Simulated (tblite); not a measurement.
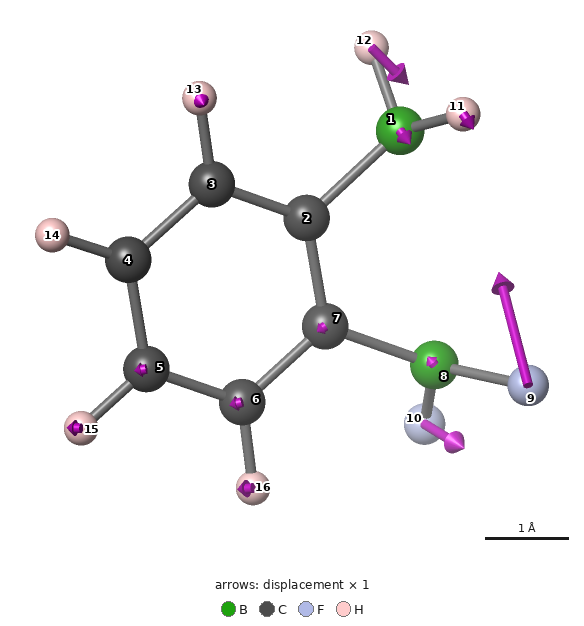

A relaxation of C₆H₆B₂F₂. The starting structure is drawn; purple arrows show the displacements, at their true length. The two geometries are superimposed by the best rigid fit.

A ball-and-stick model, seen at a tilt.

Theory: GFN2-xTB geometry optimisation, gas phase (tblite). 

> Which element moves most?

Fluorine: up to 1.67 Å, against 0.69 Å for hydrogen.

> What did the optimiser do to the structure, and how much energy did it gain?

F9 moves most after the best rigid fit: 1.67 Å. Largest moves by element: F 1.67 Å, H 0.69 Å, B 0.24 Å, C 0.17 Å. Among the contacts that change: B1–F9 3.452 → 2.092 Å, B8–F10 1.439 → 1.316 Å, B8–F9 1.439 → 1.343 Å, C7–B8 1.567 → 1.533 Å. Among the angles between lasting bonds that change: C7–B8–F10 117.6° → 130.1°, C2–C7–B8 122.9° → 112.8°, C6–C7–B8 119.8° → 127.0°. Among other motions, torsion angles change about C7–B8 by about 65°. Over 137 geometry steps the energy falls by 28.7 kcal/mol. The run took 1.6 s on 1 thread of Arm Neoverse N1, with other jobs on the host.
